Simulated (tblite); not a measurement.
C$_{2}$H$_{13}$NSSi$_{3}$: geometry relaxation (part 1 of 3)

The run: geometry relaxation of C$_{2}$H$_{13}$NSSi$_{3}$. Method and program: GFN2-xTB geometry optimisation, gas phase (tblite 0.8.0).

It belongs to a series of runs on one base structure; here: O replaced by S.

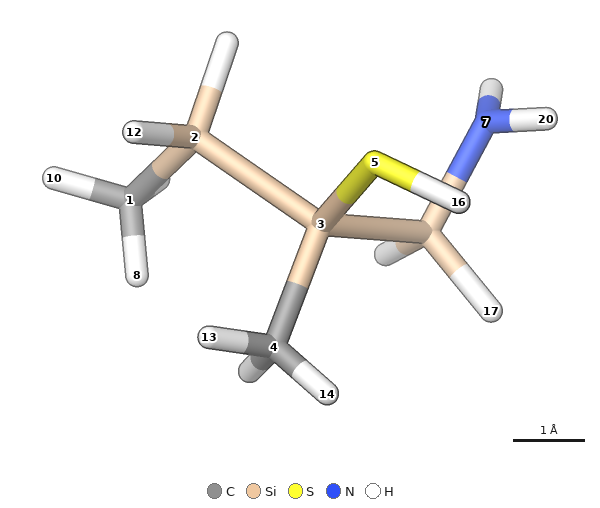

**Figure 1.** The starting structure (stick view, seen at a tilt; atoms are numbered from 1 in the order of the input).

The input:
```
{"job": {"kind": "relax", "xc": "GFN2-xTB", "basis": "xTB"}, "charge": 0, "multiplicity": 1}
C     -2.298400     1.477600    -0.189200
Si    -1.335100     0.703500     1.173600
Si     0.153600    -0.740800     0.292800
C     -0.820700    -1.778000    -0.936100
S      0.925600    -1.885400     1.922700
Si     1.740300     0.310100    -0.854000
N      2.840300     1.012300     0.354600
H     -2.402800     0.730400    -0.984800
H     -1.777800     2.382400    -0.525700
H     -3.310000     1.739100     0.228900
H     -0.625600     1.662600     2.019800
H     -2.262700    -0.120300     1.983300
H     -1.748000    -2.092500    -0.378000
H     -0.230000    -2.636900    -1.315200
H     -1.144500    -1.081700    -1.732500
H      1.968400    -2.731700     1.558000
H      2.413900    -0.685300    -1.703500
H      1.208400     1.330300    -1.769600
H      3.062000     2.007400     0.222900
H      3.637800     0.407600     0.629000
```

The first line tells a small driver script what to run in tblite; the rest is the geometry in Å.

Machine: 1 CPU thread, shared host.

Run as:
```bash
OMP_NUM_THREADS=1 python <driver script> task.json out
```

Output:
```
step      E/eV     max force
  0    -605.19975    2.000
  1    -605.46237    1.043
  2    -605.62981    0.780
  3    -605.69651    0.667
  4    -605.80913    0.630
  5    -605.83594    0.528
  6    -605.87083    0.345
  7    -605.89488    0.424
  8    -605.92375    0.488
  9    -605.94947    0.458
 10    -605.97075    0.361
 11    -605.98430    0.311
 12    -605.99410    0.273
 13    -606.00279    0.240
 14    -606.00985    0.189
 15    -606.01490    0.181
 16    -606.01978    0.216
 17    -606.02505    0.206
 18    -606.03042    0.210
 19    -606.03556    0.184
 20    -606.03980    0.162
 21    -606.04347    0.185
 22    -606.04709    0.168
 23    -606.05100    0.205
 24    -606.05568    0.256
 25    -606.06091    0.235
 26    -606.06555    0.167
 27    -606.06906    0.161
 28    -606.07244    0.156
 29    -606.07627    0.195
 30    -606.08084    0.251
 31    -606.08517    0.237
 32    -606.08957    0.147
 33    -606.09295    0.145
 34    -606.09626    0.138
 35    -606.09973    0.130
 36    -606.10271    0.127
 37    -606.10503    0.123
 38    -606.10767    0.125
 39    -606.11031    0.160
 40    -606.11494    0.162
 41    -606.12127    0.189
 42    -606.12809    0.248
 43    -606.13059    0.204
 44    -606.13158    0.399
 45    -606.13493    0.165
 46    -606.13606    0.069
 47    -606.13743    0.074
 48    -606.14049    0.126
 49    -606.14175    0.115
 50    -606.14347    0.074
 51    -606.14454    0.080
 52    -606.14563    0.081
 53    -606.14659    0.074
 54    -606.14761    0.097
 55    -606.14858    0.079
 56    -606.14954    0.068
 57    -606.15049    0.069
 58    -606.15139    0.080
 59    -606.15222    0.101
 60    -606.15293    0.081
 61    -606.15354    0.057
 62    -606.15397    0.071
 63    -606.15441    0.066
 64    -606.15484    0.050
 65    -606.15521    0.040
 66    -606.15541    0.033
 67    -606.15553    0.026
 68    -606.15564    0.025
 69    -606.15578    0.034
 70    -606.15595    0.036
 71    -606.15616    0.047
 72    -606.15641    0.049
 73    -606.15671    0.040
 74    -606.15701    0.048
 75    -606.15724    0.040
 76    -606.15739    0.026
 77    -606.15752    0.028
 78    -606.15765    0.037
 79    -606.15782    0.047
 80    -606.15804    0.049
 81    -606.15830    0.040
 82    -606.15858    0.032
 83    -606.15884    0.032
 84    -606.15905    0.029
 85    -606.15921    0.029
 86    -606.15934    0.026
 87    -606.15949    0.025
 88    -606.15966    0.033
 89    -606.15984    0.026
 90    -606.15998    0.033
 91    -606.16010    0.030
 92    -606.16022    0.034
 93    -606.16037    0.042
 94    -606.16053    0.034
 95    -606.16064    0.028
 96    -606.16071    0.016
 97    -606.16076    0.020
 98    -606.16081    0.021
 99    -606.16087    0.016
100    -606.16092    0.015
101    -606.16098    0.020
102    -606.16107    0.031
103    -606.16117    0.028
104    -606.16124    0.014
105    -606.16128    0.017
106    -606.16132    0.018
107    -606.16138    0.028
108    -606.16145    0.026
109    -606.16151    0.016
110    -606.16155    0.016
111    -606.16160    0.020
112    -606.16169    0.034
113    -606.16184    0.041
114    -606.16201    0.031
115    -606.16215    0.023
116    -606.16224    0.018
117    -606.16231    0.026
118    -606.16238    0.024
119    -606.16248    0.018
120    -606.16257    0.020
121    -606.16266    0.023
122    -606.16277    0.027
123    -606.16289    0.024
124    -606.16301    0.020
125    -606.16309    0.029
126    -606.16316    0.019
127    -606.16322    0.016
128    -606.16327    0.017
129    -606.16333    0.018
130    -606.16343    0.021
131    -606.16352    0.017
132    -606.16360    0.014
133    -606.16364    0.012
134    -606.16367    0.011
135    -606.16370    0.009
```

Trajectory as extended XYZ (Å, eV, eV/Å), 24 of the 136 frames kept, from step=0 to step=135:
```
20
Properties=species:S:1:pos:R:3:forces:R:3 step=0 energy=-605.19975
C    -2.2984    1.4776   -0.1892   -1.1530   0.5920  -0.1230
Si   -1.3351    0.7035    1.1736    0.1910  -0.6280   1.8360
Si    0.1536   -0.7408    0.2928    0.0780  -0.2460   0.0880
C    -0.8207   -1.7780   -0.9361   -0.8270  -0.3610   0.2400
S     0.9256   -1.8854    1.9227    0.7600  -1.0690   0.7400
Si    1.7403    0.3101   -0.8540    1.8640   0.7240  -0.0130
N     2.8403    1.0123    0.3546   -0.2020  -0.3470  -0.8440
H    -2.4028    0.7304   -0.9848   -0.2110   0.6880   0.0240
H    -1.7778    2.3824   -0.5257   -0.5180  -0.3650  -0.2220
H    -3.3100    1.7391    0.2289    0.9490  -0.0480  -0.8530
H    -0.6256    1.6626    2.0198   -0.2000   0.1690   0.0890
H    -2.2627   -0.1203    1.9833   -0.0200   0.2970   0.0730
H    -1.7480   -2.0925   -0.3780    0.8720  -0.2150  -0.9300
H    -0.2300   -2.6369   -1.3152   -0.8480   0.5500   0.0220
H    -1.1445   -1.0817   -1.7325    0.2560  -0.8240   0.1540
H     1.9684   -2.7317    1.5580   -0.8620   0.8210  -0.1600
H     2.4139   -0.6853   -1.7035    0.2110   0.1340  -0.1760
H     1.2084    1.3303   -1.7696    0.1360   0.0280   0.1470
H     3.0620    2.0074    0.2229    0.2830  -0.9930   0.2240
H     3.6378    0.4076    0.6290   -0.7580   1.0940  -0.3150
20
Properties=species:S:1:pos:R:3:forces:R:3 step=6 energy=-605.87083
C    -2.3031    1.4756   -0.1495   -0.1590   0.1060  -0.1270
Si   -1.3327    0.6650    1.2826   -0.2180   0.0920   0.0040
Si    0.2129   -0.7585    0.3282   -0.3040  -0.1630   0.0040
C    -0.8354   -1.7899   -0.9066   -0.0570  -0.2270  -0.1250
S     0.9278   -1.9644    2.0421    0.0460  -0.0850  -0.2160
Si    1.8307    0.2951   -0.9134    0.2530  -0.0120   0.1620
N     2.8380    1.0211    0.2927    0.1730   0.0110  -0.1550
H    -2.4388    0.8061   -0.9934    0.0450  -0.1610   0.0620
H    -1.8290    2.3631   -0.5563    0.1760   0.0280   0.1480
H    -3.3018    1.7765    0.1522    0.0080   0.0190   0.1360
H    -0.6645    1.7171    2.0702   -0.2390  -0.0540   0.0430
H    -2.3262   -0.0968    2.0666    0.0590   0.2280   0.0880
H    -1.7454   -2.1789   -0.4528    0.0640   0.0420   0.0100
H    -0.3135   -2.6370   -1.3400    0.1210  -0.0970   0.0590
H    -1.1303   -1.1636   -1.7498    0.0290   0.0160   0.1800
H     1.9142   -2.6614    1.4740   -0.1740   0.1570  -0.0520
H     2.5059   -0.6773   -1.7820    0.2120   0.1150  -0.1770
H     1.2474    1.3522   -1.7445    0.1010  -0.0120   0.0450
H     3.1215    1.9861    0.2395   -0.0400  -0.0110  -0.1410
H     3.6171    0.4806    0.6370   -0.0970   0.0050   0.0520
20
Properties=species:S:1:pos:R:3:forces:R:3 step=12 energy=-605.99410
C    -2.3248    1.4894   -0.1463   -0.0280  -0.0040   0.0510
Si   -1.3899    0.6769    1.2983    0.1240  -0.1060  -0.0130
Si    0.1625   -0.7779    0.3212    0.1910   0.1890   0.0460
C    -0.8341   -1.8545   -0.9091   -0.0380   0.0220   0.0260
S     0.8891   -1.9980    2.0307   -0.0900   0.0860  -0.2220
Si    1.8890    0.2450   -0.9205   -0.1740  -0.0800   0.1080
N     2.8965    1.0311    0.2275    0.0240  -0.0580   0.0610
H    -2.4471    0.7953   -0.9736   -0.0470   0.0670   0.0120
H    -1.7937    2.3602   -0.5194   -0.0110  -0.0400  -0.0060
H    -3.3147    1.8139    0.1607    0.0350   0.0290  -0.0400
H    -0.7776    1.7300    2.1159   -0.0140   0.0470   0.0240
H    -2.3614   -0.0056    2.1597   -0.1020   0.0030   0.0480
H    -1.7521   -2.2321   -0.4701    0.0060  -0.0870   0.0550
H    -0.2977   -2.6944   -1.3386    0.0590  -0.0110   0.0410
H    -1.1191   -1.1937   -1.7213   -0.0310  -0.0620  -0.1490
H     1.8696   -2.6031    1.3814    0.0240  -0.0320  -0.0440
H     2.6267   -0.6137   -1.8687    0.0230   0.0090   0.0460
H     1.3146    1.3396   -1.7020   -0.0570   0.0320  -0.0520
H     3.1476    2.0016    0.1820    0.0270  -0.0040  -0.1320
H     3.6115    0.5007    0.6893    0.0800   0.0000   0.1400
20
Properties=species:S:1:pos:R:3:forces:R:3 step=18 energy=-606.03042
C    -2.3295    1.4890   -0.1311    0.0000   0.0120  -0.0060
Si   -1.3993    0.6674    1.3177   -0.0710   0.0970  -0.0600
Si    0.1588   -0.7486    0.3026   -0.0820   0.1150  -0.1280
C    -0.8327   -1.8587   -0.9090    0.0200  -0.0250  -0.0300
S     0.8607   -1.9960    1.9574    0.0080  -0.1020   0.1830
Si    1.8963    0.2409   -0.9058    0.0060  -0.0090  -0.1490
N     2.9216    1.0163    0.2342   -0.0710   0.0540   0.0360
H    -2.4700    0.8078   -0.9659   -0.0140  -0.0090   0.0360
H    -1.7797    2.3468   -0.5068    0.0130  -0.0130   0.0090
H    -3.3127    1.8402    0.1640    0.0190   0.0220   0.0400
H    -0.8170    1.7436    2.1336    0.0280  -0.0110   0.0010
H    -2.3950    0.0267    2.1898   -0.0220  -0.0490  -0.0070
H    -1.7319   -2.2663   -0.4541    0.0100   0.0330   0.0220
H    -0.2695   -2.6985   -1.3056    0.0870  -0.0140   0.0240
H    -1.1323   -1.2462   -1.7554   -0.0580  -0.0540  -0.0220
H     1.8589   -2.5950    1.3343    0.0490  -0.0330  -0.1010
H     2.6599   -0.5927   -1.8643   -0.0700  -0.0060   0.0910
H     1.3130    1.3357   -1.6983    0.0380  -0.0500   0.0560
H     3.1704    1.9797    0.1079    0.1390   0.0200   0.0020
H     3.6247    0.5188    0.7519   -0.0290   0.0210   0.0040
20
Properties=species:S:1:pos:R:3:forces:R:3 step=23 energy=-606.05100
C    -2.3385    1.4984   -0.1261   -0.0040   0.0250   0.0240
Si   -1.4239    0.6821    1.3268    0.0360  -0.0600   0.0490
Si    0.1399   -0.7128    0.2826   -0.0030  -0.1700   0.1150
C    -0.8266   -1.8656   -0.9200    0.0380   0.0200   0.0550
S     0.8539   -2.0205    1.9350    0.0030   0.0650  -0.1650
Si    1.9059    0.2465   -0.9066    0.0050   0.0300   0.1080
N     2.9131    1.0318    0.2527    0.0080   0.0850  -0.0300
H    -2.4937    0.8115   -0.9527   -0.0310   0.0050   0.0220
H    -1.7661    2.3394   -0.5028   -0.0170   0.0260  -0.0440
H    -3.3093    1.8698    0.1793   -0.0370   0.0630  -0.0190
H    -0.8261    1.7507    2.1444   -0.0130  -0.0300  -0.0090
H    -2.4202    0.0270    2.1964    0.0430   0.0070  -0.0590
H    -1.7091   -2.2784   -0.4356    0.0470  -0.0320  -0.0240
H    -0.2229   -2.7000   -1.2731   -0.0440   0.0370   0.0080
H    -1.1631   -1.3070   -1.7918    0.0540  -0.0450   0.0550
H     1.8541   -2.5945    1.2787   -0.0590   0.0280  -0.0140
H     2.6653   -0.6041   -1.8429   -0.0120  -0.0310   0.0060
H     1.3155    1.3351   -1.6934    0.0580   0.0200  -0.0240
H     3.2367    1.9641    0.0595    0.0590   0.0010  -0.0180
H     3.6098    0.5371    0.7865   -0.1310  -0.0450  -0.0360
20
Properties=species:S:1:pos:R:3:forces:R:3 step=29 energy=-606.07627
C    -2.3539    1.5240   -0.1066   -0.0360   0.0290  -0.0460
Si   -1.4408    0.6858    1.3352   -0.0080   0.0010  -0.0340
Si    0.1171   -0.7024    0.2797    0.1060   0.1640  -0.0010
C    -0.8075   -1.8811   -0.9121   -0.0240  -0.0970  -0.0090
S     0.8444   -2.0400    1.8715    0.0610  -0.0340   0.0700
Si    1.9075    0.2654   -0.8811   -0.1010  -0.0060   0.0420
N     2.9033    1.0914    0.2607    0.0300  -0.0140  -0.0730
H    -2.5450    0.8254   -0.9153   -0.0380  -0.0140  -0.0150
H    -1.7607    2.3351   -0.5162    0.0220   0.0160  -0.0130
H    -3.3099    1.9412    0.1914    0.0170   0.0150   0.0490
H    -0.8424    1.7442    2.1598    0.0140  -0.0150   0.0270
H    -2.4424    0.0220    2.1850    0.0050  -0.0220  -0.0040
H    -1.6655   -2.3212   -0.4143   -0.0720  -0.0630   0.0290
H    -0.1700   -2.6991   -1.2297    0.0630  -0.1100  -0.0450
H    -1.1696   -1.3931   -1.8108    0.0350   0.1390   0.0160
H     1.8310   -2.5877    1.1768   -0.0260  -0.0050  -0.0160
H     2.6561   -0.6252   -1.7916    0.0090  -0.0210   0.0180
H     1.3533    1.3402   -1.6982   -0.0240   0.0950  -0.1070
H     3.3652    1.9437   -0.0190   -0.0120  -0.1070   0.0200
H     3.5245    0.5419    0.8319   -0.0200   0.0500   0.0940
20
Properties=species:S:1:pos:R:3:forces:R:3 step=35 energy=-606.09973
C    -2.3692    1.5498   -0.1064    0.0220  -0.0250   0.0260
Si   -1.4522    0.6910    1.3278    0.0160   0.0160  -0.0790
Si    0.1197   -0.6920    0.2891   -0.0980  -0.0390  -0.0760
C    -0.7862   -1.9148   -0.8936    0.0260   0.0400   0.0000
S     0.8684   -2.0453    1.8610    0.0480   0.0720   0.0720
Si    1.8835    0.2987   -0.8845    0.0250  -0.0240  -0.0550
N     2.9025    1.1118    0.2427    0.0600   0.0300   0.0400
H    -2.6029    0.8391   -0.8965   -0.0250   0.0740   0.0270
H    -1.7596    2.3385   -0.5417   -0.0310  -0.0630   0.0140
H    -3.3038    2.0001    0.2165    0.0640  -0.0130   0.0030
H    -0.8445    1.7245    2.1782   -0.0140  -0.0010   0.0010
H    -2.4443    0.0020    2.1631   -0.0450  -0.0180   0.0160
H    -1.6485   -2.3725   -0.4091    0.0690   0.0590  -0.0270
H    -0.1392   -2.7278   -1.2231   -0.0240   0.0790   0.0090
H    -1.1391   -1.3940   -1.7813    0.0030  -0.0460   0.0350
H     1.8049   -2.5909    1.1041    0.0330  -0.0650  -0.0110
H     2.6349   -0.6461   -1.7398   -0.0250   0.0090  -0.0440
H     1.3813    1.3754   -1.7461    0.0090  -0.0490   0.0150
H     3.4529    1.9004   -0.0625   -0.0420  -0.0980   0.0140
H     3.4362    0.5629    0.8992   -0.0690   0.0620   0.0180
20
Properties=species:S:1:pos:R:3:forces:R:3 step=41 energy=-606.12127
C    -2.3856    1.5741   -0.0897   -0.0250   0.0190  -0.0300
Si   -1.4746    0.6859    1.3203   -0.0400  -0.0150   0.0890
Si    0.1015   -0.6633    0.2733    0.1090  -0.0970   0.0720
C    -0.7488   -1.9309   -0.8875   -0.0460   0.0070   0.0040
S     0.9444   -1.9980    1.8324    0.0820   0.0490  -0.0920
Si    1.8730    0.3135   -0.8819    0.1000   0.0230  -0.1590
N     2.8930    1.1424    0.2330   -0.0330  -0.0810   0.0890
H    -2.7092    0.8876   -0.8651   -0.0230  -0.0760   0.0000
H    -1.7491    2.3115   -0.5659    0.0530   0.0510   0.0050
H    -3.2685    2.0884    0.2709   -0.0270   0.0560   0.0320
H    -0.8688    1.7008    2.1968   -0.0250  -0.0190  -0.0200
H    -2.4796   -0.0163    2.1359    0.0040   0.0040  -0.0120
H    -1.5897   -2.4067   -0.3911   -0.0060  -0.0630   0.0500
H    -0.0654   -2.7185   -1.1965   -0.0130   0.0050  -0.0240
H    -1.1376   -1.4585   -1.7827    0.0320   0.0690  -0.0740
H     1.7715   -2.6316    1.0042   -0.0960   0.0420   0.1030
H     2.6035   -0.6736   -1.7116   -0.0050   0.0250  -0.0240
H     1.4200    1.3792   -1.7881    0.0100  -0.0710   0.0450
H     3.5830    1.7763   -0.1322    0.0430   0.0570  -0.0140
H     3.2819    0.6484    1.0224   -0.0930   0.0160  -0.0400
20
Properties=species:S:1:pos:R:3:forces:R:3 step=47 energy=-606.13743
C    -2.3933    1.5846   -0.0867   -0.0040   0.0070   0.0180
Si   -1.4818    0.6712    1.3106   -0.0120  -0.0210   0.0440
Si    0.1211   -0.6695    0.2787    0.0270   0.0570  -0.0160
C    -0.7351   -1.9348   -0.8814    0.0120   0.0060   0.0000
S     1.0283   -1.9352    1.8502   -0.0240   0.0310  -0.0170
Si    1.8799    0.3061   -0.9070    0.0200   0.0140  -0.0150
N     2.8781    1.1408    0.2209    0.0190   0.0240  -0.0240
H    -2.7669    0.9079   -0.8499    0.0060  -0.0310   0.0320
H    -1.7427    2.3007   -0.5791    0.0250  -0.0020   0.0060
H    -3.2441    2.1327    0.3042   -0.0100   0.0290  -0.0080
H    -0.8852    1.6794    2.2001   -0.0120  -0.0090  -0.0120
H    -2.4934   -0.0321    2.1187    0.0130  -0.0050  -0.0260
H    -1.5715   -2.4247   -0.3883    0.0170  -0.0070  -0.0160
H    -0.0510   -2.7120   -1.2141   -0.0040  -0.0150   0.0050
H    -1.1157   -1.4392   -1.7699   -0.0250   0.0130   0.0130
H     1.7386   -2.6614    0.9991   -0.0100  -0.0160   0.0450
H     2.5903   -0.6857   -1.7409    0.0650  -0.0190  -0.0310
H     1.4433    1.3702   -1.8139   -0.0380  -0.0020  -0.0270
H     3.6290    1.7131   -0.1326   -0.0270  -0.0090   0.0390
H     3.1667    0.6984    1.0783   -0.0380  -0.0440  -0.0090
20
Properties=species:S:1:pos:R:3:forces:R:3 step=53 energy=-606.14659
C    -2.3893    1.5826   -0.0771   -0.0090   0.0020  -0.0220
Si   -1.4759    0.6604    1.3134    0.0020   0.0410  -0.0540
Si    0.1408   -0.6556    0.2661    0.0100  -0.0340  -0.0190
C    -0.7313   -1.9205   -0.8844   -0.0030   0.0010   0.0140
S     1.0453   -1.8868    1.8681   -0.0240   0.0060   0.0090
Si    1.8975    0.2985   -0.9410   -0.0280  -0.0060   0.0040
N     2.8606    1.1346    0.2158    0.0190  -0.0540   0.0330
H    -2.7632    0.8962   -0.8319   -0.0080   0.0140   0.0060
H    -1.7325    2.2904   -0.5751    0.0000  -0.0260   0.0060
H    -3.2395    2.1411    0.3032    0.0350  -0.0150   0.0090
H    -0.8841    1.6736    2.1941    0.0070   0.0140   0.0640
H    -2.4904   -0.0539    2.1022   -0.0030  -0.0300   0.0250
H    -1.5671   -2.4103   -0.3910    0.0140   0.0010   0.0230
H    -0.0587   -2.7023   -1.2307   -0.0020   0.0280  -0.0120
H    -1.1227   -1.4094   -1.7598    0.0100  -0.0250  -0.0080
H     1.7278   -2.6860    1.0608   -0.0270   0.0120   0.0020
H     2.6201   -0.6887   -1.7775    0.0280   0.0550   0.0160
H     1.4188    1.3559   -1.8344    0.0190   0.0020  -0.0440
H     3.6171    1.7224   -0.0962   -0.0170  -0.0160   0.0140
H     3.1216    0.6687    1.0722   -0.0230   0.0300  -0.0640
20
Properties=species:S:1:pos:R:3:forces:R:3 step=59 energy=-606.15222
C    -2.3901    1.5853   -0.0714    0.0180  -0.0030   0.0080
Si   -1.4754    0.6625    1.3169    0.0170  -0.0060  -0.0150
Si    0.1467   -0.6446    0.2527   -0.0210   0.0100   0.0260
C    -0.7226   -1.9207   -0.8830   -0.0050   0.0020  -0.0090
S     1.0519   -1.8500    1.8741   -0.0300   0.0150   0.0100
Si    1.8977    0.2990   -0.9668    0.0410  -0.0030  -0.0680
N     2.8532    1.1187    0.2039   -0.0140   0.0930  -0.0360
H    -2.7923    0.9031   -0.8155    0.0080   0.0100   0.0230
H    -1.7182    2.2693   -0.5815   -0.0200   0.0070  -0.0200
H    -3.2190    2.1673    0.3185    0.0210   0.0050  -0.0040
H    -0.9003    1.6654    2.2268   -0.0100  -0.0230  -0.0060
H    -2.4857   -0.0735    2.0958    0.0180  -0.0120  -0.0010
H    -1.5463   -2.4167   -0.3766    0.0120  -0.0220   0.0060
H    -0.0445   -2.6909   -1.2413    0.0140  -0.0240   0.0190
H    -1.1272   -1.4191   -1.7569   -0.0290   0.0120  -0.0100
H     1.6897   -2.6948    1.0795   -0.0070  -0.0080  -0.0140
H     2.6666   -0.6609   -1.7946   -0.0310   0.0130   0.0170
H     1.4260    1.3464   -1.8802    0.0180  -0.0080   0.0070
H     3.6283    1.6945   -0.0845   -0.0350  -0.0470   0.0340
H     3.0564    0.6704    1.0810    0.0380  -0.0140   0.0320
```

Timing: the GFN2-xTB geometry optimisation behind this (20 atoms in its input) took 2.4 s (wall time) on one thread of Arm Neoverse N1, with a peak memory of 0.18 GiB. The machine was shared, so the time is rough.
